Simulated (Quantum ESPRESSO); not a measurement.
## Run report: CdOs$_{2}$, projected density-of-states run (part 1 of 3)

System: CdOs$_{2}$ (Pnnm, 6 atoms in the cell).
Method: Kohn-Sham DFT of a periodic cell, PBE with D3M(BJ), GBRV 1.5 PBEsol, no spin polarisation (Quantum ESPRESSO 7.5).

The structure was made by swapping elements on the sites of another compound; it need not be a known phase.

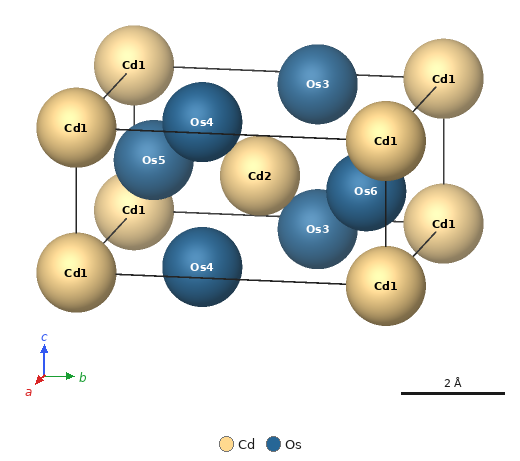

Figure 1. The input geometry (spheres-only view of the cell of the calculation, seen slightly off an axis; atoms are numbered from 1 in the order of the input). An atom can appear more than once, as a periodic image.

## Results in brief

- outcome: converged
- space group (tolerance 0.01 Å): Pnnm (58)
- electrons treated: 88
- free energy: −13943.9327 eV
- Fermi energy: 18.648 eV
- gap on the k-point mesh: none (metallic)
- pressure: −1.11 GPa
- largest force (length of the vector): 4.782 eV/Å
- hardware: 1 thread of Intel Xeon @ 2.50GHz (Skylake/Cascade Lake), 16 GiB of memory available, shared host
- wall time: 9.8 min
- peak memory: 0.91 GiB

Further notes kept with the run: potentials made for another functional. Notes on the run: negative rho. Points of doubt noted for this run: coarse mesh; potentials made for another functional. Spin–orbit coupling is left out, which matters for Os.

## Input file
```
&CONTROL
  calculation = 'scf'
  prefix = 'pwscf'
  outdir = './tmp'
  pseudo_dir = './pseudo'
  tprnfor = .true.
  tstress = .true.
  disk_io = 'low'
/
&SYSTEM
  ibrav = 0
  nat = 6
  ntyp = 2
  ecutwfc = 45
  ecutrho = 360
  nbnd = 57
  input_dft = 'pbe'
  occupations = 'smearing'
  smearing = 'mp'
  degauss = 0.01469973
  vdw_corr = 'grimme-d3'
  dftd3_version = 6
/
&ELECTRONS
  conv_thr = 1.2d-09
  electron_maxstep = 120
  mixing_beta = 0.5
/
ATOMIC_SPECIES
Cd   112.4140 cd_pbesol_v1.uspp.F.UPF
Os   190.2300 os_pbesol_v1.2.uspp.F.UPF
CELL_PARAMETERS angstrom
   5.7474501200    0.0000000000    0.0000000000
   0.0000000000    6.1631683200    0.0000000000
   0.0000000000    0.0000000000    2.8980914400
ATOMIC_POSITIONS angstrom
Cd     0.0000000000    0.0000000000    0.0000000000
Cd     2.8737250600    3.0815841600    1.4490457200
Os     0.9770665204    3.8519802000    0.0000000000
Os     4.7703835996    2.3111881200    0.0000000000
Os     1.8966585396    0.7703960400    1.4490457200
Os     3.8507915804    5.3927722800    1.4490457200
K_POINTS automatic
4 4 6 0 0 0
```

## File pp_density.in
```
&INPUTPP
  prefix = 'pwscf'
  outdir = './tmp'
  filplot = 'density.dat'
  plot_num = 0
/
&PLOT
  nfile = 1
  filepp(1) = 'density.dat'
  iflag = 3
  output_format = 6
  fileout = 'density.cube'
/
```

## File pp_potential.in
```
&INPUTPP
  prefix = 'pwscf'
  outdir = './tmp'
  filplot = 'potential.dat'
  plot_num = 11
/
&PLOT
  nfile = 1
  filepp(1) = 'potential.dat'
  iflag = 3
  output_format = 6
  fileout = 'potential.cube'
/
```

## File nscf.in
```
&CONTROL
  calculation = 'nscf'
  prefix = 'pwscf'
  outdir = './tmp'
  pseudo_dir = './pseudo'
  disk_io = 'low'
/
&SYSTEM
  ibrav = 0
  nat = 6
  ntyp = 2
  ecutwfc = 45
  ecutrho = 360
  nbnd = 57
  input_dft = 'pbe'
  occupations = 'tetrahedra_opt'
  vdw_corr = 'grimme-d3'
  dftd3_version = 6
/
&ELECTRONS
  conv_thr = 1d-08
  electron_maxstep = 120
  mixing_beta = 0.5
/
ATOMIC_SPECIES
Cd   112.4140 cd_pbesol_v1.uspp.F.UPF
Os   190.2300 os_pbesol_v1.2.uspp.F.UPF
CELL_PARAMETERS angstrom
   5.7474501200    0.0000000000    0.0000000000
   0.0000000000    6.1631683200    0.0000000000
   0.0000000000    0.0000000000    2.8980914400
ATOMIC_POSITIONS angstrom
Cd     0.0000000000    0.0000000000    0.0000000000
Cd     2.8737250600    3.0815841600    1.4490457200
Os     0.9770665204    3.8519802000    0.0000000000
Os     4.7703835996    2.3111881200    0.0000000000
Os     1.8966585396    0.7703960400    1.4490457200
Os     3.8507915804    5.3927722800    1.4490457200
K_POINTS automatic
6 6 9 0 0 0
```

## File projwfc.in
```
&PROJWFC
  prefix = 'pwscf'
  outdir = './tmp'
  filpdos = 'p'
  Emin = 4
  Emax = 29
  DeltaE = 0.05
/
```

Run as:
```bash
OMP_NUM_THREADS=1 pw.x -in pw.in > pw.out
OMP_NUM_THREADS=1 pp.x -in pp_density.in > pp_density.out
OMP_NUM_THREADS=1 pp.x -in pp_potential.in > pp_potential.out
OMP_NUM_THREADS=1 pw.x -in nscf.in > nscf.out
OMP_NUM_THREADS=1 projwfc.x -in projwfc.in > projwfc.out
```

## What the program printed
```
This program is part of the open-source Quantum ESPRESSO suite
     for quantum simulation of materials; please cite
         "P. Giannozzi et al., J. Phys.:Condens. Matter 21 395502 (2009);
         "P. Giannozzi et al., J. Phys.:Condens. Matter 29 465901 (2017);
         "P. Giannozzi et al., J. Chem. Phys. 152 154105 (2020);
          URL
     in publications or presentations arising from this work. More details at

     IMPORTANT: XC functional enforced from input :
     Exchange-correlation= PBE
                           (   1   4   3   4   0   0   0)
     Any further DFT definition will be discarded
     Please, verify this is what you really want

     Message from routine setup:
     using ibrav=0 with symmetry is DISCOURAGED, use correct ibrav instead

     G-vector sticks info
     --------------------
     sticks:   dense  smooth     PW     G-vecs:    dense   smooth      PW
     Sum        3627    1807    551                79991    28205    4747

     Using Slab Decomposition

     bravais-lattice index     =            0
     lattice parameter (alat)  =      10.8611  a.u.
     unit-cell volume          =     692.7682 (a.u.)^3
     number of atoms/cell      =            6
     number of atomic types    =            2
     number of electrons       =        88.00
     number of Kohn-Sham states=           57
     kinetic-energy cutoff     =      45.0000  Ry
     charge density cutoff     =     360.0000  Ry
     scf convergence threshold =      1.2E-09
     mixing beta               =       0.5000
     number of iterations used =            8  plain     mixing
     Exchange-correlation= PBE
                           (   1   4   3   4   0   0   0)

     celldm(1)=  10.861107  celldm(2)=   0.000000  celldm(3)=   0.000000
     celldm(4)=   0.000000  celldm(5)=   0.000000  celldm(6)=   0.000000

     crystal axes: (cart. coord. in units of alat)
               a(1) = (   1.000000   0.000000   0.000000 )
               a(2) = (   0.000000   1.072331   0.000000 )
               a(3) = (   0.000000   0.000000   0.504240 )

     reciprocal axes: (cart. coord. in units 2 pi/alat)
               b(1) = (  1.000000  0.000000  0.000000 )
               b(2) = (  0.000000  0.932548  0.000000 )
               b(3) = (  0.000000  0.000000  1.983185 )

     PseudoPot. # 1 for Cd read from file:
     cd_pbesol_v1.uspp.F.UPF
     Pseudo is Ultrasoft + core correction, Zval = 12.0
     Generated by new atomic code, or converted to UPF format
     Using radial grid of  889 points,  6 beta functions with:
                l(1) =   0
                l(2) =   0
                l(3) =   1
                l(4) =   1
                l(5) =   2
                l(6) =   2
     Q(r) pseudized with  6 coefficients,  rinner =    1.000   1.000   1.000
                                                       1.000   1.000

     PseudoPot. # 2 for Os read from file:
     os_pbesol_v1.2.uspp.F.UPF
     Pseudo is Ultrasoft + core correction, Zval = 16.0
     Generated by new atomic code, or converted to UPF format
     Using radial grid of  983 points,  8 beta functions with:
                l(1) =   0
                l(2) =   0
                l(3) =   1
                l(4) =   1
                l(5) =   2
                l(6) =   2
                l(7) =   3
                l(8) =   3
     Q(r) pseudized with  8 coefficients,  rinner =    1.150   1.150   1.150
                                                       1.150   1.150   1.150
                                                       1.150

     atomic species   valence    mass     pseudopotential
     Cd               12.00   112.41400     Cd( 1.00)
     Os               16.00   190.23000     Os( 1.00)

      8 Sym. Ops., with inversion, found ( 4 have fractional translation)

   Cartesian axes

     site n.     atom                  positions (alat units)
         1        Cd     tau(   1) = (   0.0000000   0.0000000   0.0000000  )
         2        Cd     tau(   2) = (   0.5000000   0.5361654   0.2521198  )
         3        Os     tau(   3) = (   0.1700000   0.6702068   0.0000000  )
         4        Os     tau(   4) = (   0.8300000   0.4021241   0.0000000  )
         5        Os     tau(   5) = (   0.3300000   0.1340414   0.2521198  )
         6        Os     tau(   6) = (   0.6700000   0.9382895   0.2521198  )

     --------------------------------------------
     DFT-D3 Dispersion Correction (3-body terms):
     --------------------------------------------
       Reference C6 values for interpolation:

         atom   Coordination number   C6
         Cd         0.000           936.38
         Cd         1.954           526.90
         Os         0.000          1357.06
         Os         1.886           852.38
         Os         9.153           595.67

       Values used:

         atom   Coordination number  R0_AB[au]  C6      C8
         Cd         8.315            3.271    526.90  49267.81
         Cd         8.315            3.271    526.90  49267.81
         Os         6.733            3.542    595.67  79974.19
         Os         6.733            3.542    595.67  79974.19
         Os         6.733            3.542    595.67  79974.19
         Os         6.733            3.542    595.67  79974.19

         Molecular C6 ( Ry / a.u.^6 ) =     20549.65

     number of k points=    36  Methfessel-Paxton smearing, width (Ry)=  0.0147
                       cart. coord. in units 2pi/alat
        k(    1) = (   0.0000000   0.0000000   0.0000000), wk =   0.0208333
        k(    2) = (   0.0000000   0.0000000   0.3305308), wk =   0.0416667
        k(    3) = (   0.0000000   0.0000000   0.6610615), wk =   0.0416667
        k(    4) = (   0.0000000   0.0000000  -0.9915923), wk =   0.0208333
        k(    5) = (   0.0000000   0.2331370   0.0000000), wk =   0.0416667
        k(    6) = (   0.0000000   0.2331370   0.3305308), wk =   0.0833333
        k(    7) = (   0.0000000   0.2331370   0.6610615), wk =   0.0833333
        k(    8) = (   0.0000000   0.2331370  -0.9915923), wk =   0.0416667
        k(    9) = (   0.0000000  -0.4662740   0.0000000), wk =   0.0208333
        k(   10) = (   0.0000000  -0.4662740   0.3305308), wk =   0.0416667
        k(   11) = (   0.0000000  -0.4662740   0.6610615), wk =   0.0416667
        k(   12) = (   0.0000000  -0.4662740  -0.9915923), wk =   0.0208333
        k(   13) = (   0.2500000   0.0000000   0.0000000), wk =   0.0416667
        k(   14) = (   0.2500000   0.0000000   0.3305308), wk =   0.0833333
        k(   15) = (   0.2500000   0.0000000   0.6610615), wk =   0.0833333
        k(   16) = (   0.2500000   0.0000000  -0.9915923), wk =   0.0416667
        k(   17) = (   0.2500000   0.2331370   0.0000000), wk =   0.0833333
        k(   18) = (   0.2500000   0.2331370   0.3305308), wk =   0.1666667
        k(   19) = (   0.2500000   0.2331370   0.6610615), wk =   0.1666667
        k(   20) = (   0.2500000   0.2331370  -0.9915923), wk =   0.0833333
        k(   21) = (   0.2500000  -0.4662740   0.0000000), wk =   0.0416667
        k(   22) = (   0.2500000  -0.4662740   0.3305308), wk =   0.0833333
        k(   23) = (   0.2500000  -0.4662740   0.6610615), wk =   0.0833333
        k(   24) = (   0.2500000  -0.4662740  -0.9915923), wk =   0.0416667
        k(   25) = (  -0.5000000   0.0000000   0.0000000), wk =   0.0208333
        k(   26) = (  -0.5000000   0.0000000   0.3305308), wk =   0.0416667
        k(   27) = (  -0.5000000   0.0000000   0.6610615), wk =   0.0416667
        k(   28) = (  -0.5000000   0.0000000  -0.9915923), wk =   0.0208333
        k(   29) = (  -0.5000000   0.2331370   0.0000000), wk =   0.0416667
        k(   30) = (  -0.5000000   0.2331370   0.3305308), wk =   0.0833333
        k(   31) = (  -0.5000000   0.2331370   0.6610615), wk =   0.0833333
        k(   32) = (  -0.5000000   0.2331370  -0.9915923), wk =   0.0416667
        k(   33) = (  -0.5000000  -0.4662740   0.0000000), wk =   0.0208333
        k(   34) = (  -0.5000000  -0.4662740   0.3305308), wk =   0.0416667
        k(   35) = (  -0.5000000  -0.4662740   0.6610615), wk =   0.0416667
        k(   36) = (  -0.5000000  -0.4662740  -0.9915923), wk =   0.0208333

     Dense  grid:    79991 G-vectors     FFT dimensions: (  72,  72,  36)

     Smooth grid:    28205 G-vectors     FFT dimensions: (  48,  50,  24)

     Initial potential from superposition of free atoms

     starting charge      84.9998, renormalised to      88.0000

     negative rho (up, down):  5.694E-01 0.000E+00
     Starting wfcs are   70 randomized atomic wfcs

     Self-consistent Calculation

     iteration #  1     ecut=    45.00 Ry     beta= 0.50
     Davidson diagonalization with overlap
     ethr =  1.00E-02,  avg # of iterations =  2.2

     negative rho (up, down):  5.615E-01 0.000E+00

     total energy              =   -1024.62390144 Ry
     estimated scf accuracy    <       0.98816573 Ry

     iteration #  2     ecut=    45.00 Ry     beta= 0.50
     Davidson diagonalization with overlap
     ethr =  1.12E-03,  avg # of iterations =  2.0

     negative rho (up, down):  5.475E-01 0.000E+00

     total energy              =   -1024.85514676 Ry
     estimated scf accuracy    <       0.02504456 Ry

     iteration #  3     ecut=    45.00 Ry     beta= 0.50
     Davidson diagonalization with overlap
     ethr =  2.85E-05,  avg # of iterations =  3.8

     negative rho (up, down):  5.410E-01 0.000E+00

     total energy              =   -1024.85896947 Ry
     estimated scf accuracy    <       0.00355310 Ry

     iteration #  4     ecut=    45.00 Ry     beta= 0.50
     Davidson diagonalization with overlap
     ethr =  4.04E-06,  avg # of iterations =  5.0

     negative rho (up, down):  5.390E-01 0.000E+00

     total energy              =   -1024.85989685 Ry
     estimated scf accuracy    <       0.00122139 Ry

     iteration #  5     ecut=    45.00 Ry     beta= 0.50
     Davidson diagonalization with overlap
     ethr =  1.39E-06,  avg # of iterations =  2.1

     negative rho (up, down):  5.392E-01 0.000E+00

     total energy              =   -1024.86012704 Ry
     estimated scf accuracy    <       0.00004834 Ry

     iteration #  6     ecut=    45.00 Ry     beta= 0.50
     Davidson diagonalization with overlap
     ethr =  5.49E-08,  avg # of iterations =  4.6

     negative rho (up, down):  5.396E-01 0.000E+00

     total energy              =   -1024.86015025 Ry
     estimated scf accuracy    <       0.00000483 Ry

     iteration #  7     ecut=    45.00 Ry     beta= 0.50
     Davidson diagonalization with overlap
     ethr =  5.49E-09,  avg # of iterations =  3.2

     negative rho (up, down):  5.398E-01 0.000E+00

     total energy              =   -1024.86015159 Ry
     estimated scf accuracy    <       0.00000032 Ry

     iteration #  8     ecut=    45.00 Ry     beta= 0.50
     Davidson diagonalization with overlap
     ethr =  3.66E-10,  avg # of iterations =  4.3

     negative rho (up, down):  5.398E-01 0.000E+00

     total energy              =   -1024.86015171 Ry
     estimated scf accuracy    <       0.00000002 Ry
```
